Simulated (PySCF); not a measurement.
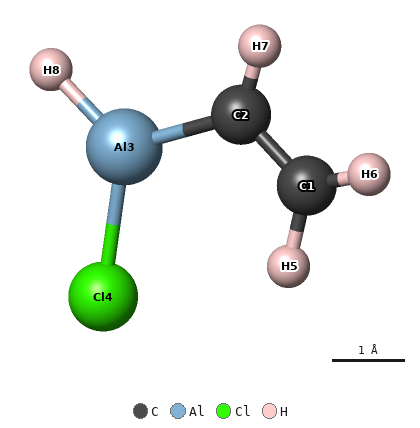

The input geometry (ball-and-stick view, seen at an oblique angle; atoms are numbered from 1 in the order of the input). Sticks mark near contacts.

# C2H4AlCl: geometry relaxation (part 1 of 2)

System: C2H4AlCl.
Method: PBE0/def2-TZVP, RKS, dispersion D4 (PySCF 2.14.0).

The atoms were displaced at random from an optimised geometry. Figures and captions count atoms from 1; the log counts them from 0 in places.

### The program's output
```
#|     Arguments passed to driver run_optimizer():      |#
customengine              <pyscf.geomopt.geometric_solver.PySCFEngine object>
maxiter                   100
----------------------------------------------------------
Custom engine selected.
Bonds will be generated from interatomic distances less than 1.20 times sum of covalent radii
24 internal coordinates being used (instead of 24 Cartesians)
Internal coordinate system (atoms numbered from 1):
Distance 1-2
Distance 1-5
Distance 1-6
Distance 2-3
Distance 2-7
Distance 3-4
Distance 3-8
Angle 2-1-6
Angle 5-1-6
Angle 1-2-7
Angle 3-2-7
Angle 2-3-8
Angle 4-3-8
Out-of-Plane 1-2-5-6
Out-of-Plane 2-1-3-7
Out-of-Plane 3-2-4-8
Dihedral 5-1-2-3
Dihedral 5-1-2-7
Dihedral 6-1-2-3
Dihedral 6-1-2-7
Dihedral 1-2-3-4
Dihedral 1-2-3-8
Dihedral 7-2-3-4
Dihedral 7-2-3-8
Translation-X 1-8
Translation-Y 1-8
Translation-Z 1-8
Rotation-A 1-8
Rotation-B 1-8
Rotation-C 1-8
<class 'geometric.internal.Distance'> : 7
<class 'geometric.internal.Angle'> : 6
<class 'geometric.internal.OutOfPlane'> : 3
<class 'geometric.internal.Dihedral'> : 8
<class 'geometric.internal.TranslationX'> : 1
<class 'geometric.internal.TranslationY'> : 1
<class 'geometric.internal.TranslationZ'> : 1
<class 'geometric.internal.RotationA'> : 1
<class 'geometric.internal.RotationB'> : 1
<class 'geometric.internal.RotationC'> : 1
> ===== Optimization Info: ====
> Job type: Energy minimization
> Maximum number of optimization cycles: 100
> Initial / maximum trust radius (Angstrom): 0.100 / 0.300
> Convergence Criteria:
> Will converge when all 5 criteria are reached:
>  |Delta-E| < 1.00e-06
>  RMS-Grad  < 3.00e-04
>  Max-Grad  < 4.50e-04
>  RMS-Disp  < 1.20e-03
>  Max-Disp  < 1.80e-03
> === End Optimization Info ===

Geometry optimization cycle 1
Cartesian coordinates (Angstrom)
 Atom        New coordinates             dX        dY        dZ
   C  -0.353758   1.350565  -0.255467    0.000000  0.000000  0.000000
   C   0.525263   0.499009   0.380634    0.000000 -0.000000  0.000000
  Al   0.307144  -1.424468   0.222403    0.000000  0.000000  0.000000
  Cl  -1.322234  -2.118699  -1.013162    0.000000  0.000000  0.000000
   H  -1.160860   0.921222  -0.987815    0.000000  0.000000  0.000000
   H  -0.268931   2.388863  -0.258777    0.000000  0.000000  0.000000
   H   1.250055   0.948791   0.950535    0.000000  0.000000  0.000000
   H   1.203039  -2.432356   0.988558    0.000000  0.000000  0.000000

WARN: Mole.unit (angstrom) is changed to Bohr

converged SCF energy = -780.964610958553
--------------- DFRKS_Scanner gradients ---------------
         x                y                z
0 C     0.0014759925     0.0790939345     0.0198737638
1 C     0.0667078138    -0.0031927202     0.0469737644
2 Al     0.0137054819    -0.0074020486     0.0083310201
3 Cl    -0.0126076126    -0.0043954507    -0.0088816698
4 H    -0.0277604193    -0.0159265215    -0.0309181541
5 H    -0.0023081199    -0.0344313680    -0.0051276806
6 H    -0.0362697707    -0.0205518350    -0.0286475668
7 H    -0.0029415910     0.0068072972    -0.0016051052
----------------------------------------------
cycle 1: E = -780.964610959  dE = -780.965  norm(grad) = 0.140365
Step    0 : Gradient = 4.963e-02/8.165e-02 (rms/max) Energy = -780.9646109586
Hessian Eigenvalues: 2.30000e-02 2.30000e-02 2.53397e-02 ... 4.10304e-01 4.34135e-01 4.92305e-01

Geometry optimization cycle 2
Cartesian coordinates (Angstrom)
 Atom        New coordinates             dX        dY        dZ
   C  -0.339648   1.304900  -0.309612    0.014110 -0.045665 -0.054145
   C   0.500042   0.497563   0.337594   -0.025221 -0.001446 -0.043040
  Al   0.284035  -1.413678   0.235039   -0.023109  0.010790  0.012636
  Cl  -1.271634  -2.104092  -1.028359    0.050600  0.014607 -0.015197
   H  -1.165332   0.938725  -0.908990   -0.004472  0.017503  0.078825
   H  -0.274137   2.387218  -0.241700   -0.005206 -0.001645  0.017077
   H   1.266551   0.979937   0.939600    0.016496  0.031146 -0.010935
   H   1.179690  -2.457755   1.003475   -0.023349 -0.025399  0.014917
converged SCF energy = -780.976503835735
--------------- DFRKS_Scanner gradients ---------------
         x                y                z
0 C     0.0029792047    -0.0045118410    -0.0016199098
1 C     0.0014450313     0.0014705392    -0.0000990393
2 Al     0.0014773824     0.0008026136     0.0025527269
3 Cl    -0.0036778001    -0.0008274935    -0.0033193756
4 H     0.0002749767     0.0027208340     0.0021941608
5 H    -0.0011696430    -0.0017537348     0.0004592493
6 H    -0.0022063968     0.0008300807    -0.0005364734
7 H     0.0008770470     0.0012680745     0.0003747700
----------------------------------------------
cycle 2: E = -780.976503836  dE = -0.0118929  norm(grad) = 0.00979793
Step    1 : Displace = 5.143e-02/8.085e-02 (rms/max) Trust = 1.000e-01 (=) Grad = 3.464e-03/5.644e-03 (rms/max) E (change) = -780.9765038357 (-1.189e-02) Quality = 0.989
Hessian Eigenvalues: 2.30000e-02 2.30080e-02 2.53126e-02 ... 4.03303e-01 4.28597e-01 5.06608e-01

Geometry optimization cycle 3
Cartesian coordinates (Angstrom)
 Atom        New coordinates             dX        dY        dZ
   C  -0.346459   1.330940  -0.300039   -0.006811  0.026040  0.009573
   C   0.479056   0.498925   0.339931   -0.020986  0.001362  0.002337
  Al   0.284027  -1.416692   0.227138   -0.000008 -0.003014 -0.007901
  Cl  -1.267174  -2.136857  -1.002670    0.004460 -0.032765  0.025689
   H  -1.144898   0.941924  -0.925048    0.020434  0.003199 -0.016058
   H  -0.268089   2.416517  -0.242769    0.006048  0.029298 -0.001069
   H   1.260976   0.964218   0.941977   -0.005575 -0.015719  0.002377
   H   1.182141  -2.466084   0.988027    0.002451 -0.008329 -0.015448
converged SCF energy = -780.97676377565
--------------- DFRKS_Scanner gradients ---------------
         x                y                z
0 C     0.0005866035     0.0020292768     0.0012706061
1 C    -0.0013667052    -0.0033154169    -0.0012353906
2 Al     0.0001714944    -0.0002574003     0.0001239434
3 Cl    -0.0007972128    -0.0001797564    -0.0006040104
4 H     0.0017478896    -0.0014758479     0.0008142121
5 H    -0.0003705503     0.0015122850    -0.0002336594
6 H    -0.0002854207     0.0014519075    -0.0005070056
7 H     0.0003155197     0.0002361713     0.0003781300
----------------------------------------------
cycle 3: E = -780.976763776  dE = -0.00025994  norm(grad) = 0.00572069
Step    2 : Displace = 2.566e-02/4.201e-02 (rms/max) Trust = 1.414e-01 (+) Grad = 2.023e-03/3.793e-03 (rms/max) E (change) = -780.9767637757 (-2.599e-04) Quality = 0.736
Hessian Eigenvalues: 2.29091e-02 2.31894e-02 2.43713e-02 ... 4.15546e-01 4.28200e-01 4.97932e-01

Geometry optimization cycle 4
Cartesian coordinates (Angstrom)
 Atom        New coordinates             dX        dY        dZ
   C  -0.352917   1.326693  -0.302944   -0.006458 -0.004247 -0.002906
   C   0.476122   0.500756   0.344049   -0.002934  0.001831  0.004119
  Al   0.287231  -1.415640   0.228682    0.003204  0.001051  0.001545
  Cl  -1.258749  -2.143369  -0.993773    0.008426 -0.006512  0.008897
   H  -1.160383   0.964839  -0.937835   -0.015485  0.022914 -0.012787
   H  -0.257286   2.410001  -0.242788    0.010803 -0.006515 -0.000019
   H   1.261879   0.959771   0.946842    0.000903 -0.004447  0.004865
   H   1.183580  -2.470218   0.983713    0.001438 -0.004134 -0.004314
converged SCF energy = -780.976828271355
--------------- DFRKS_Scanner gradients ---------------
         x                y                z
0 C    -0.0017060333    -0.0004049621     0.0002260034
1 C     0.0013750466    -0.0009775172     0.0010256185
2 Al    -0.0005284163    -0.0003286915    -0.0007880840
3 Cl     0.0005695366     0.0002825734     0.0005391185
4 H    -0.0008374484     0.0006663345    -0.0014007291
5 H     0.0003167629     0.0003934986    -0.0000957412
6 H     0.0008490429     0.0002944948     0.0003192019
7 H    -0.0000372541     0.0000759842     0.0001815200
----------------------------------------------
cycle 4: E = -780.976828271  dE = -6.44957e-05  norm(grad) = 0.00361225
Step    3 : Displace = 1.357e-02/3.044e-02 (rms/max) Trust = 1.414e-01 (=) Grad = 1.277e-03/1.974e-03 (rms/max) E (change) = -780.9768282714 (-6.450e-05) Quality = 0.524
Hessian Eigenvalues: 2.25794e-02 2.30200e-02 2.48347e-02 ... 4.03631e-01 4.41866e-01 5.40257e-01

Geometry optimization cycle 5
Cartesian coordinates (Angstrom)
 Atom        New coordinates             dX        dY        dZ
   C  -0.348698   1.325376  -0.304691    0.004219 -0.001317 -0.001747
   C   0.479441   0.503233   0.344523    0.003320  0.002477  0.000474
  Al   0.285465  -1.412554   0.230635   -0.001767  0.003086  0.001953
  Cl  -1.259615  -2.133231  -1.000625   -0.000867  0.010138 -0.006852
   H  -1.158523   0.949116  -0.925547    0.001861 -0.015722  0.012287
   H  -0.261989   2.408868  -0.249262   -0.004703 -0.001134 -0.006474
   H   1.262930   0.962397   0.948258    0.001051  0.002627  0.001416
   H   1.180379  -2.470486   0.982231   -0.003200 -0.000268 -0.001482
converged SCF energy = -780.976861121531
--------------- DFRKS_Scanner gradients ---------------
         x                y                z
0 C     0.0000054555    -0.0001240652    -0.0000232505
1 C     0.0002018494    -0.0000581378    -0.0001227718
2 Al    -0.0003533182    -0.0001324501    -0.0002639327
3 Cl     0.0001724954     0.0001306146     0.0001046588
4 H    -0.0001568797    -0.0000418530     0.0000120772
5 H     0.0000220097     0.0000133266     0.0000324184
6 H     0.0000706025     0.0000748952     0.0001745321
7 H     0.0000386354     0.0001387921     0.0000932300
----------------------------------------------
cycle 5: E = -780.976861122  dE = -3.28502e-05  norm(grad) = 0.0006661
Step    4 : Displace = 9.329e-03/2.006e-02 (rms/max) Trust = 1.414e-01 (=) Grad = 2.355e-04/4.605e-04 (rms/max) E (change) = -780.9768611215 (-3.285e-05) Quality = 0.976
Hessian Eigenvalues: 2.22091e-02 2.32014e-02 2.50772e-02 ... 4.02560e-01 4.33509e-01 5.32520e-01

Geometry optimization cycle 6
Cartesian coordinates (Angstrom)
 Atom        New coordinates             dX        dY        dZ
   C  -0.348794   1.327301  -0.304966   -0.000096  0.001925 -0.000275
   C   0.476390   0.502792   0.344796   -0.003051 -0.000442  0.000272
  Al   0.285842  -1.413692   0.231589    0.000377 -0.001138  0.000954
  Cl  -1.260040  -2.137028  -0.998080   -0.000425 -0.003797  0.002545
   H  -1.157206   0.953338  -0.928434    0.001317  0.004222 -0.002887
   H  -0.260121   2.410514  -0.248411    0.001867  0.001647  0.000851
   H   1.260275   0.961319   0.948109   -0.002655 -0.001078 -0.000149
   H   1.182967  -2.471925   0.980313    0.002588 -0.001439 -0.001918
converged SCF energy = -780.976863320168
--------------- DFRKS_Scanner gradients ---------------
         x                y                z
0 C    -0.0000011907     0.0000120050     0.0000644065
1 C    -0.0000362473    -0.0000610824    -0.0001194789
2 Al    -0.0000925640    -0.0001427060    -0.0000342680
3 Cl     0.0000655532     0.0000645308     0.0000174560
4 H     0.0000996507     0.0000360969     0.0000622869
5 H    -0.0000300862     0.0000013591     0.0000182869
6 H    -0.0000256199     0.0000545054    -0.0000659988
7 H     0.0000215152     0.0000366675     0.0000642714
----------------------------------------------
cycle 6: E = -780.97686332  dE = -2.19864e-06  norm(grad) = 0.00030457
Step    5 : Displace = 3.395e-03/5.224e-03 (rms/max) Trust = 2.000e-01 (+) Grad = 1.077e-04/1.735e-04 (rms/max) E (change) = -780.9768633202 (-2.199e-06) Quality = 1.013
Hessian Eigenvalues: 1.55576e-02 2.33858e-02 2.51989e-02 ... 4.03403e-01 4.42432e-01 5.35123e-01

Geometry optimization cycle 7
Cartesian coordinates (Angstrom)
 Atom        New coordinates             dX        dY        dZ
   C  -0.348598   1.327306  -0.305238    0.000196  0.000005 -0.000272
   C   0.475619   0.503557   0.346777   -0.000771  0.000765  0.001981
  Al   0.285859  -1.412897   0.231569    0.000017  0.000795 -0.000020
  Cl  -1.261466  -2.137138  -0.996294   -0.001426 -0.000109  0.001786
   H  -1.155666   0.952267  -0.929989    0.001540 -0.001071 -0.001555
   H  -0.259897   2.410572  -0.250130    0.000224  0.000058 -0.001719
   H   1.259374   0.961539   0.950612   -0.000901  0.000220  0.002503
   H   1.183968  -2.472748   0.976758    0.001002 -0.000823 -0.003555
converged SCF energy = -780.976864371054
--------------- DFRKS_Scanner gradients ---------------
         x                y                z
0 C    -0.0000661008     0.0000387201     0.0000868088
1 C    -0.0000173743     0.0000566743    -0.0000115698
2 Al    -0.0000068676    -0.0000268640    -0.0000158020
3 Cl     0.0000132407    -0.0000123042    -0.0000112383
4 H     0.0000722656    -0.0000120382    -0.0000082496
5 H    -0.0000057708    -0.0000147891     0.0000014574
6 H     0.0000272682    -0.0000302830    -0.0000723014
7 H    -0.0000154272     0.0000023512     0.0000378066
----------------------------------------------
cycle 7: E = -780.976864371  dE = -1.05089e-06  norm(grad) = 0.000181036
Step    6 : Displace = 2.272e-03/3.579e-03 (rms/max) Trust = 2.828e-01 (+) Grad = 6.401e-05/1.158e-04 (rms/max) E (change) = -780.9768643711 (-1.051e-06) Quality = 1.317
Hessian Eigenvalues: 7.50864e-03 2.33464e-02 2.55754e-02 ... 4.03007e-01 4.38259e-01 5.29997e-01

Geometry optimization cycle 8
Cartesian coordinates (Angstrom)
 Atom        New coordinates             dX        dY        dZ
   C  -0.348097   1.326937  -0.306265    0.000500 -0.000369 -0.001027
   C   0.474478   0.503915   0.348831   -0.001141  0.000358  0.002054
  Al   0.286353  -1.412518   0.231941    0.000493  0.000379  0.000372
  Cl  -1.263400  -2.135572  -0.994035   -0.001935  0.001566  0.002259
   H  -1.154394   0.951343  -0.931906    0.001272 -0.000924 -0.001916
   H  -0.259196   2.410255  -0.252424    0.000702 -0.000317 -0.002295
   H   1.257046   0.962021   0.954067   -0.002328  0.000482  0.003455
   H   1.186161  -2.474224   0.972348    0.002193 -0.001477 -0.004410
converged SCF energy = -780.976865111215
--------------- DFRKS_Scanner gradients ---------------
         x                y                z
0 C    -0.0000308719     0.0000468505     0.0000327505
1 C    -0.0000113604     0.0000842227     0.0000323534
2 Al     0.0001213041     0.0000494274     0.0000484240
3 Cl    -0.0000323123    -0.0000276299    -0.0000373509
4 H    -0.0000328140    -0.0000206764    -0.0000316558
5 H     0.0000050653    -0.0000160658    -0.0000111028
6 H     0.0000242617    -0.0000828932    -0.0000368172
7 H    -0.0000416978    -0.0000318283     0.0000102538
----------------------------------------------
cycle 8: E = -780.976865111  dE = -7.40161e-07  norm(grad) = 0.000223116
Step    7 : Displace = 3.049e-03/4.828e-03 (rms/max) Trust = 3.000e-01 (+) Grad = 7.888e-05/1.397e-04 (rms/max) E (change) = -780.9768651112 (-7.402e-07) Quality = 1.252
Hessian Eigenvalues: 4.24319e-03 2.47333e-02 2.51608e-02 ... 4.02724e-01 4.36558e-01 5.42092e-01
```

Run time: the PySCF run behind this (8 atoms in its input) took 5.3 min on one thread of Arm Neoverse V2. The host was shared with other jobs, which can slow a run.
